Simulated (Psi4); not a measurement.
# CsI (SMILES [I][Cs]) at B2PLYP/def2-TZVP (density fitting, core potential, density fitting for correlation, sweep point 7)

Aim: the vertical electron affinity of CsI at B2PLYP/def2-TZVP (density fitting, core potential, density fitting for correlation, sweep point 7), from 2 runs. 

Program for the calculation: Psi4 1.11.

4 further runs of the same task are left out: 4 set aside as unsound or not needed.

## (1) The molecule

The species is CsI (2 atoms), meant as a singlet with charge 0. SMILES: `[I][Cs]`. Geometry: the measured bond length.

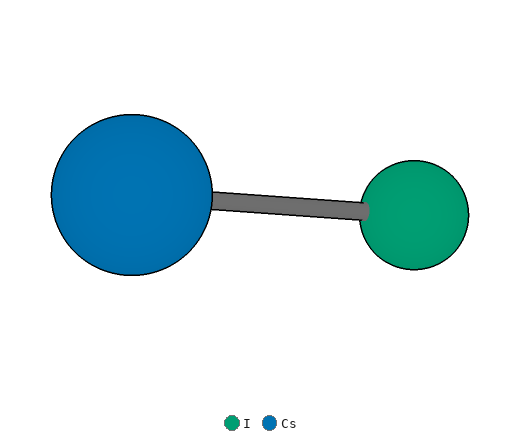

Viewed from a chosen angle; iodine teal, caesium blue.

## (2) The energy at B2PLYP/def2-TZVP (density fitting, core potential, density fitting for correlation, sweep point 7)

The input, calc.inp:

```
memory 1600 MB

molecule {
  I      0.00000000     0.00000000     0.00000000
  Cs     0.00000000     0.00000000     6.26480493
  units au
  symmetry c1
}

set {
  reference            rks
  puream               true
  scf_type             df
  num_frozen_docc      4
  dft_radial_points    150
  dft_spherical_points 974
}

energy('b2plyp/def2-TZVP')
```

The run is started by

```
psi4 calc.inp calc.out -n 1
```

calc.out (excerpt; [...] marks lines left out):

```text
[...]
    !!!  WARNING: ECP capability is in beta. Please check occupations closely.  !!!
[...]
  Running in c1 symmetry.
[...]
  Nuclear repulsion =   35.914925127604889
[...]
  Multiplicity = 1
[...]
  Nalpha       = 17
  Nbeta        = 17
[...]
    Number of basis functions: 79
[...]
   @DF-RKS iter   1:  -317.22741508966300   -2.89227e+00   1.00494e-02 DIIS/ADIIS
[...]
   @DF-RKS iter   9:  -317.51493692589463   -1.72710e-08   1.55007e-07 DIIS
[...]
    Orbital Energies [Eh]
    ---------------------
    Doubly Occupied:
       1A     -7.101446     2A     -5.048261     3A     -5.047939
       4A     -5.047939     5A     -1.950328     6A     -1.950040
       7A     -1.950040     8A     -1.949638     9A     -1.949638
      10A     -1.178271    11A     -0.668297    12A     -0.609528
      13A     -0.609528    14A     -0.596974    15A     -0.233403
      16A     -0.226881    17A     -0.226881
[...]
  @DF-RKS Final Energy:  -317.51493692589463
   => Energetics <=
    Nuclear Repulsion Energy =             35.9149251276048886
    One-Electron Energy =                -625.5390414208585526
    Two-Electron Energy =                 284.3632688229119481
    DFT Exchange-Correlation Energy =     -12.2540894555529185
    Empirical Dispersion Energy =           0.0000000000000000
    VV10 Nonlocal Energy =                  0.0000000000000000
    Total Energy =                       -317.5149369258946308
[...]
 Multipole Moments:
 ------------------------------------------------------------------------------------
     Multipole            Electronic (a.u.)      Nuclear  (a.u.)        Total (a.u.)
 ------------------------------------------------------------------------------------
 L = 1.  Multiply by 2.5417464519 to convert [e a0] to [Debye]
 Dipole X            :          0.0000000            0.0000000            0.0000000
 Dipole Y            :         -0.0000000            0.0000000           -0.0000000
 Dipole Z            :         57.2320865          -52.5783704            4.6537161
 Magnitude           :                                                    4.6537161
[...]
```

Run time: 6.3 s. Hardware: 1 thread of Intel Xeon Platinum 8488C (Sapphire Rapids), shared host; peak memory 0.7 GiB.

## (3) The doublet anion, same level

The input, calc.dat:

```
memory 1600 MB

molecule molecule1 {
  -1 2
  I      0.00000000     0.00000000     0.00000000
  Cs     0.00000000     0.00000000     6.26480493
  units bohr
  symmetry c1
}

set basis def2-TZVP
set reference uks
set puream true
set scf_type df
set num_frozen_docc 4
set dft_radial_points 150
set dft_spherical_points 974
set maxiter 150

energy_value, wavefunction = energy('b2plyp', return_wfn=True)
print_variables()
```

The run is started by

```
psi4 calc.dat calc.out -n 1
```

calc.out (excerpt; [...] marks lines left out):

```text
[...]
    !!!  WARNING: ECP capability is in beta. Please check occupations closely.  !!!
[...]
  Running in c1 symmetry.
[...]
  Nuclear repulsion =   35.914925127604889
[...]
  Multiplicity = 2
[...]
  Nalpha       = 18
  Nbeta        = 17
[...]
    Number of basis functions: 79
[...]
   @DF-UKS iter   1:  -317.20188686838537   -2.86674e+00   1.02549e-02 DIIS/ADIIS
[...]
   @DF-UKS iter  10:  -317.53089180980811   -6.72086e-08   7.05117e-07 DIIS
[...]
   @S^2 Observed:                7.500879434E-01
[...]
    Orbital Energies [Eh]
    ---------------------
    Alpha Occupied:
       1A     -7.002386     2A     -4.949007     3A     -4.949007
       4A     -4.948984     5A     -1.851076     6A     -1.850906
       7A     -1.850906     8A     -1.850852     9A     -1.850852
      10A     -1.040289    11A     -0.567273    12A     -0.471319
      13A     -0.471319    14A     -0.463018    15A     -0.133958
      16A     -0.129738    17A     -0.129738    18A      0.006299
    Alpha Virtual:
      19A      0.086935    20A      0.086935    21A      0.097422
      22A      0.109520    23A      0.109520    24A      0.126312
      25A      0.127339    26A      0.127339    27A      0.141924
[...]
  @DF-UKS Final Energy:  -317.53089180980811
   => Energetics <=
    Nuclear Repulsion Energy =             35.9149251276048886
    One-Electron Energy =                -629.2251543412035062
    Two-Electron Energy =                 288.0726870636837020
    DFT Exchange-Correlation Energy =     -12.2933496598931953
    Empirical Dispersion Energy =           0.0000000000000000
    VV10 Nonlocal Energy =                  0.0000000000000000
    Total Energy =                       -317.5308918098081108
[...]
 Multipole Moments:
 ------------------------------------------------------------------------------------
     Multipole            Electronic (a.u.)      Nuclear  (a.u.)        Total (a.u.)
 ------------------------------------------------------------------------------------
 L = 1.  Multiply by 2.5417464519 to convert [e a0] to [Debye]
 Dipole X            :          0.0000007            0.0000000            0.0000007
 Dipole Y            :          0.0000002            0.0000000            0.0000002
 Dipole Z            :         51.0682830          -52.5783704           -1.5100874
 Magnitude           :                                                    1.5100874
[...]
```

Run time: 9.6 s. Hardware: 1 thread of Intel Xeon Platinum 8488C (Sapphire Rapids), shared host; peak memory 0.7 GiB.

## (4) Summary of results

At B2PLYP/def2-TZVP (density fitting, core potential, density fitting for correlation, sweep point 7), 4 core orbitals frozen:

```
                                                               quantity          value
                                              singlet CsI: total energy  -317.70295 Eh
                         singlet CsI: HOMO energy (SCF part's orbitals)       -6.17 eV
                         singlet CsI: LUMO energy (SCF part's orbitals)       -0.91 eV
                       singlet CsI: HOMO–LUMO gap (SCF part's orbitals)        5.27 eV
                                            doublet anion: total energy  -317.72100 Eh
doublet anion: HOMO energy (SCF part's orbitals) (highest over α and β)        0.17 eV
 doublet anion: LUMO energy (SCF part's orbitals) (lowest over α and β)        2.12 eV
                                                    doublet anion: ⟨S²⟩          0.750
                      vertical electron affinity (to the doublet anion)       0.491 eV
```

At fixed nuclei the extra electron is bound by 0.49 eV (11.3 kcal/mol). The basis has no diffuse functions, so the error can be as large as this value. The HOMO (doublet anion) lies at positive energy, 0.17 eV; only total energies tell whether the electron is bound.
